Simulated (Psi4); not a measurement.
**MgBrCl (SMILES [Cl][Mg][Br]) at 6 levels**

Aim: a comparison of 6 runs (HF/3-21G, SVWN5/6-31G*, B3LYP/6-31G*, wB97X/def2-TZVP, UMN12-L/def2-TZVPP, MP2/6-31G) of MgBrCl. 

The calculation is run with Psi4 1.11.

6 further runs of the same task are left out: 2 for a known fault of the program, 4 set aside as unsound or not needed.

### 1 Starting point

MgBrCl: 3 atoms, total charge 0, spin state singlet. SMILES: `[Cl][Mg][Br]`. The shape is that of a PBE0-D4/def2-TZVP optimisation.

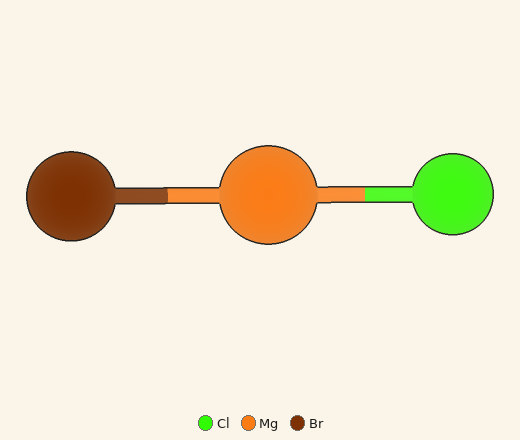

Viewed from a chosen angle; chlorine green, magnesium orange, bromine brown.

### 2 Energy and forces at HF/3-21G (run 1)

Input file run.py:

```python
import numpy as np
from ase.calculators.psi4 import Psi4
from ase import Atoms

mol = Atoms(['Cl', 'Mg', 'Br'], positions=[
    [0.860600, 1.907700, 0.671400],
    [0.013600, 0.022500, 0.010200],
    [-0.885000, -1.995100, -0.694800],
])
calc = Psi4(atoms=mol, method='scf', basis='3-21G', memory='1600MB', num_threads=1, charge=0, multiplicity=1, label='psi4-calc', reference='rhf')
calc.psi4.set_options({'puream': True, 'e_convergence': 1e-09, 'd_convergence': 1e-08, 'scf_type': 'pk'})
mol.calc = calc

forces = mol.get_forces()
print(f'energy: {mol.get_potential_energy():.6f} eV')
print('forces / eV A^-1')
print(np.round(forces, 5))
```

On the command line:

```sh
$ python run.py
```

psi4-calc.dat:

```text
[...]
  Running in c1 symmetry.
[...]
  Nuclear repulsion =  215.762851439816160
[...]
  Multiplicity = 1
[...]
  Nalpha       = 32
  Nbeta        = 32
[...]
    Number of basis functions: 48
[...]
   @RHF iter   1: -3215.85595447276592   -1.95412e+00   9.60300e-03 ADIIS/DIIS
[...]
   @RHF iter  10: -3215.98419132146273   -4.54747e-12   2.08182e-09 DIIS
[...]
    Orbital Energies [Eh]
    ---------------------
    Doubly Occupied:
       1A   -486.754450     2A   -104.075792     3A    -64.762567
       4A    -57.950269     5A    -57.949394     6A    -57.949394
       7A    -48.769766     8A    -10.468677     9A     -9.756947
      10A     -7.931528    11A     -7.928860    12A     -7.928860
      13A     -7.335548    14A     -7.330257    15A     -7.330257
      16A     -3.841928    17A     -3.063602    18A     -3.061504
      19A     -3.061504    20A     -3.056343    21A     -3.056343
      22A     -2.355070    23A     -2.352494    24A     -2.352494
      25A     -1.057751    26A     -0.978588    27A     -0.495433
      28A     -0.453970    29A     -0.453970    30A     -0.451285
      31A     -0.411803    32A     -0.411803
[...]
  @RHF Final Energy: -3215.98419132146273
   => Energetics <=
    Nuclear Repulsion Energy =            215.7628514398161599
    One-Electron Energy =               -4913.2171829277340294
    Two-Electron Energy =                1481.4701401664549394
    Total Energy =                      -3215.9841913214622764
[...]
 Multipole Moments:
 ------------------------------------------------------------------------------------
     Multipole            Electronic (a.u.)      Nuclear  (a.u.)        Total (a.u.)
 ------------------------------------------------------------------------------------
 L = 1.  Multiply by 2.5417464519 to convert [e a0] to [Debye]
 Dipole X            :         -4.1091546            4.0027539           -0.1064007
 Dipole Y            :         -9.1820028            8.9632691           -0.2187336
 Dipole Z            :         -3.2149986            3.1355645           -0.0794341
 Magnitude           :                                                    0.2558814
[...]
  -Total Gradient:
     Atom            X                  Y                   Z
    ------   -----------------  -----------------  -----------------
       1       -0.008687754804    -0.019402728914    -0.006795233135
       2        0.003306979323     0.007383703133     0.002586210542
       3        0.005380775274     0.012019026054     0.004209022503
[...]
```

Standard output:

```text
energy: -87511.387278 eV
forces / eV A^-1
[[ 0.44674  0.99773  0.34942]
 [-0.17005 -0.37969 -0.13299]
 [-0.27669 -0.61804 -0.21644]]
```

It took 3.6 s on 1 thread of AMD EPYC 7R43 (Zen 3), shared host; peak memory 0.24 GiB.

### 3 Energy and gradient at SVWN5/6-31G(d) (spherical functions) (run 2)

Input file job.dat:

```
memory 1600 MB

molecule system {
  0 1
  Cl     0.860600     1.907700     0.671400
  Mg     0.013600     0.022500     0.010200
  Br    -0.885000    -1.995100    -0.694800
  units angstrom
  symmetry c1
  no_reorient
  no_com
}

set basis 6-31G*
set puream true
set e_convergence 1e-09
set d_convergence 1e-08
set scf_type pk
set dft_radial_points 99
set dft_spherical_points 590

e, wfn = gradient('scf', dft_functional={"name": "SVWN5", "x_functionals": {"LDA_X": {}}, "c_functionals": {"LDA_C_VWN": {}}}, return_wfn=True)
oeprop(wfn, 'DIPOLE', 'QUADRUPOLE', 'LOWDIN_CHARGES', title='SCF')
print_variables()
```

On the command line:

```sh
$ psi4 job.dat job.out -n 1
```

job.out:

```text
[...]
  Running in c1 symmetry.
[...]
  Nuclear repulsion =  215.762851439816160
[...]
  Multiplicity = 1
[...]
  Nalpha       = 32
  Nbeta        = 32
[...]
    Number of basis functions: 68
[...]
   @RKS iter   1: -3227.80341600443717   -1.21372e+00   2.37844e-02 ADIIS/DIIS
[...]
   @RKS iter  11: -3228.26092724805994   -6.36646e-12   4.57241e-09 DIIS
[...]
  @RKS Final Energy: -3228.26092724805994
   => Energetics <=
    Nuclear Repulsion Energy =            215.7628514398161599
    One-Electron Energy =               -4927.4130439744594696
    Two-Electron Energy =                1613.5144915476475944
    DFT Exchange-Correlation Energy =    -130.1252262610644834
    Empirical Dispersion Energy =           0.0000000000000000
    VV10 Nonlocal Energy =                  0.0000000000000000
    Total Energy =                      -3228.2609272480599429
[...]
  -Total Gradient:
     Atom            X                  Y                   Z
    ------   -----------------  -----------------  -----------------
       1       -0.000853884195    -0.001962838096    -0.000679068141
       2        0.001087522207     0.002543368404     0.000873587475
       3       -0.000225180615    -0.000561927064    -0.000187961391
[...]
 Multipole Moments:
 ------------------------------------------------------------------------------------
     Multipole            Electronic (a.u.)      Nuclear  (a.u.)        Total (a.u.)
 ------------------------------------------------------------------------------------
 L = 1.  Multiply by 2.5417464519 to convert [e a0] to [Debye]
 Dipole X            :         30.5494118          -30.5787923           -0.0293805
 Dipole Y            :         70.1097350          -70.1609957           -0.0512607
 Dipole Z            :         24.1339994          -24.1541014           -0.0201020
 Magnitude           :                                                    0.0624096
 L = 2.  Multiply by 1.3450342976 to convert [e a0^2] to [Debye ang]
 Quadrupole XX       :       -173.8328028          142.8634648          -30.9693381
 Quadrupole XY       :       -323.8562527          320.3671074           -3.4891453
[...]
```

Run time: 11 s. Hardware: 1 thread of AMD EPYC 7R43 (Zen 3), shared host; peak memory 0.31 GiB.

Runs 3 to 5 aren't shown in full; the table further down has their settings and results.

### 4 A single-point energy at MP2/6-31G (run 6)

Input file input.json:

```json
{
 "schema_name": "qcschema_input",
 "schema_version": 1,
 "molecule": {
  "schema_name": "qcschema_molecule",
  "schema_version": 2,
  "symbols": ["Cl", "Mg", "Br"],
  "geometry": [1.6262983, 3.60503053, 1.26876212, 0.02570028, 0.04251884, 0.01927521, -1.67240762, -3.77019259, -1.31298171],
  "molecular_charge": 0,
  "molecular_multiplicity": 1,
  "fix_symmetry": "c1"
 },
 "driver": "energy",
 "model": {
  "method": "mp2",
  "basis": "6-31G"
 },
 "keywords": {
  "puream": true,
  "e_convergence": 1e-09,
  "d_convergence": 1e-08,
  "scf_type": "pk",
  "num_frozen_docc": 15,
  "mp2_type": "conv"
 }
}
```

On the command line:

```sh
$ psi4 --qcschema input.json -n 1 --memory 1600MB
```

stdout:

```text
[...]
  Running in c1 symmetry.
[...]
  Nuclear repulsion =  215.762851523603189
[...]
  Multiplicity = 1
[...]
  Nalpha       = 32
  Nbeta        = 32
[...]
    Number of basis functions: 53
[...]
   @RHF iter   1: -3231.03037229710844   -1.98644e+00   2.09488e-02 DIIS/ADIIS
[...]
   @RHF iter  10: -3231.26495750180629    0.00000e+00   3.44745e-09 DIIS
[...]
    Orbital Energies [Eh]
    ---------------------
    Doubly Occupied:
       1A   -489.954172     2A   -104.791922     3A    -65.132531
       4A    -58.490943     5A    -58.490069     6A    -58.490069
       7A    -49.137444     8A    -10.533125     9A     -9.806827
      10A     -8.001110    11A     -7.998437    12A     -7.998437
      13A     -7.418343    14A     -7.413450    15A     -7.413450
      16A     -3.886297    17A     -3.135867    18A     -3.134220
      19A     -3.134220    20A     -3.129629    21A     -3.129629
      22A     -2.408550    23A     -2.405369    24A     -2.405369
      25A     -1.063198    26A     -0.991742    27A     -0.500623
      28A     -0.462759    29A     -0.458024    30A     -0.458024
      31A     -0.423162    32A     -0.423162
[...]
  @RHF Final Energy: -3231.26495750180629
   => Energetics <=
    Nuclear Repulsion Energy =            215.7628515236031888
    One-Electron Energy =               -4928.8152657341497616
    Two-Electron Energy =                1481.7874567087405921
    Total Energy =                      -3231.2649575018062933
[...]
 Multipole Moments:
 ------------------------------------------------------------------------------------
     Multipole            Electronic (a.u.)      Nuclear  (a.u.)        Total (a.u.)
 ------------------------------------------------------------------------------------
 L = 1.  Multiply by 2.5417464519 to convert [e a0] to [Debye]
 Dipole X            :         -4.8444368            4.7905122           -0.0539246
 Dipole Y            :         -9.2089960            9.1238692           -0.0851268
 Dipole Z            :          0.0000000            0.0000000            0.0000000
 Magnitude           :                                                    0.1007692
[...]
	SCS-MP2 Total Energy (a.u.)        : -3231.47013411901298
	SOS-MP2 Total Energy (a.u.)        : -3231.44703925055910
	SCSN-MP2 Total Energy (a.u.)       : -3231.38689840724373
[...]
	SOS-PI-MP2 Total Energy (a.u.)     : -3231.47738620868449
[...]
	MP2 Total Energy (a.u.)            : -3231.48597689779581
[...]
```

The result, in JSON:

```text
{
 "driver": "energy",
 "model": {
  "method": "mp2",
  "basis": "6-31G"
 },
 "success": true,
 "return_result": -3231.485976897796,
 "properties": {
  "calcinfo_nbasis": 53,
  "calcinfo_nmo": 53,
  "calcinfo_nalpha": 32,
  "calcinfo_nbeta": 32,
  "calcinfo_natom": 3,
  "nuclear_repulsion_energy": 215.7628515236032,
  "return_energy": -3231.485976897796,
  "scf_one_electron_energy": -4928.81526573415,
  "scf_two_electron_energy": 1481.7874567087406,
  "scf_dipole_moment": [-0.053924593805906085, -0.08512679652811528, 1.2602915087418646e-12],
  "scf_total_energy": -3231.2649575018063,
  "scf_iterations": 10,
  "mp2_same_spin_correlation_energy": -0.06928460536227794,
  "mp2_opposite_spin_correlation_energy": -0.15173479062739395,
  "mp2_singles_energy": 0.0,
  "mp2_doubles_energy": -0.22101939598967188,
  "mp2_correlation_energy": -0.22101939598951503,
  "mp2_total_energy": -3231.485976897796
 }
}
```

It took 5.4 s on 1 thread of AMD EPYC 7R43 (Zen 3), shared host; peak memory 0.21 GiB.

### 5 All runs side by side

| run | level | integration grid | task | energy (Eh) | dipole moment (D) | HOMO energy (eV) | LUMO energy (eV) | wall time |
| --- | --- | --- | --- | --- | --- | --- | --- | --- |
| 1 | HF/3-21G | – | gradient | -3215.984191 | 0.65 | -11.21 | 0.42 | 3.6 s |
| 2 | SVWN5/6-31G* (spherical functions) | 99 radial × 590 angular | gradient | -3228.260927 | 0.16 | -7.35 | -2.77 | 11 s |
| 3 | B3LYP/6-31G* (Cartesian functions) | 99 radial × 590 angular | energy | -3234.318425 | 0.17 | -8.19 | -2.08 | 8.4 s |
| 4 | wB97X/def2-TZVP | 99 radial × 590 angular | energy | -3234.625241 | 0.14 | -10.89 | -0.08 | 18 s |
| 5 | UMN12-L/def2-TZVPP (density fitting) | 75 radial × 302 angular | gradient | -3233.427284 | 0.11 | -7.64 | -2.22 | 23 s |
| 6 | MP2/6-31G | – | energy | -3231.485977 | – | -11.51 | 0.15 | 5.4 s |

### 6 Summary of results

| quantity | value |
| --- | --- |
| run 6: total energy | -3231.48598 Eh |
| run 6: HOMO energy (Hartree–Fock orbitals) | -11.51 eV |
| run 6: LUMO energy (Hartree–Fock orbitals) | 0.15 eV |
| run 6: HOMO–LUMO gap (Hartree–Fock orbitals) | 11.67 eV |
| run 6: correlation energy (15 core orbitals frozen) | -221.0 mEh |

Over runs 1, 2, 3, 4, 5 the dipole moment (its size) runs from 0.11 D (UMN12-L/def2-TZVPP) to 0.65 D (HF/3-21G). The two ends differ in method and basis. Over runs 1, 2, 3, 4, 5 the HOMO–LUMO gap runs from 4.59 eV (SVWN5/6-31G*) to 11.62 eV (HF/3-21G). Totals of different functionals can't be ranked against each other. All runs together took 70 s, the longest 23 s.
